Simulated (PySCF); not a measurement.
Input

```
{"job": {"kind": "uv", "xc": "CAM-B3LYP", "basis": "def2-SVPD", "nstates": 8, "ntriplets": 3}, "charge": 0, "multiplicity": 1}
C     -3.500359    -0.451086     0.253103
C     -2.268720    -0.891626     0.010496
C     -1.047653    -0.098550     0.066061
P     -1.214861     1.605084     0.437462
C      0.387903     2.244710     0.443414
P      1.982155     1.630681     0.181280
C      1.779340    -0.064221    -0.180055
C      3.070911    -0.796821    -0.465146
P      0.369183    -1.076042    -0.273448
H     -3.693694     0.575575     0.521008
H     -4.353800    -1.103859     0.190971
H     -2.123582    -1.935851    -0.251344
H      0.394525     3.309348     0.673667
H      3.771671    -0.683916     0.362302
H      3.550697    -0.394760    -1.358202
H      2.888683    -1.859723    -0.622980
```

Launched as:

```sh
OMP_NUM_THREADS=1 python probes_run.py task.json out
```

Geometry: GFN2-xTB.

These are results of PySCF, CAM-B3LYP/def2-SVPD, SCF density, gas phase, not measurements.

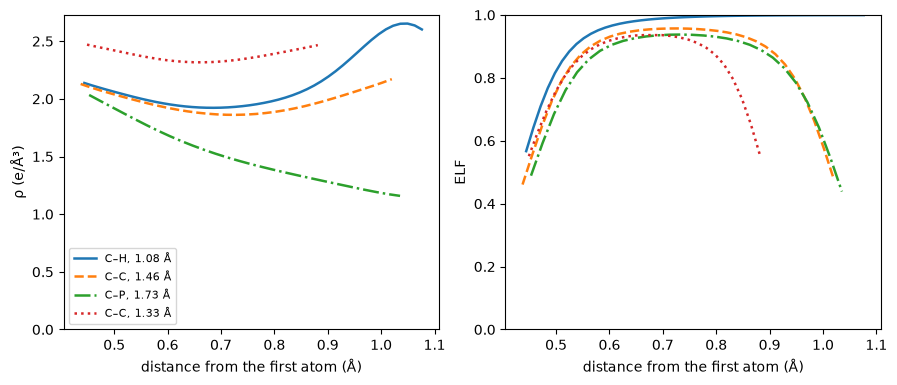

C6H7P3. Electron density and electron localisation function along straight lines between neighbouring atoms. The curves leave out the atomic cores.

Question: What kind of bonding do the profiles show?

Answer: C–H (1.08 Å): ρ is about 2 e/Å³ halfway; the ELF climbs to about 1 towards the hydrogen, as it does in any bond to H: a covalent bond by its length.
C–C (1.46 Å): ρ at the midpoint is about 1.9 e/Å³; the ELF peaks at about 0.95 between the atoms (localised, covalent bonding).
C–P (1.73 Å): the density is about 1.3 e/Å³ at the midpoint; the ELF peaks at about 0.95 between the atoms, as expected for localised, covalent bonding.
C–C (1.33 Å): the density is about 2.3 e/Å³ at the midpoint; the ELF peaks at about 0.95 between the atoms (a multiple bond).

The TDDFT CAM-B3LYP/def2-SVPD run behind this (16 atoms in its input) needed 3.2 min of wall time on one thread (processor not recorded).
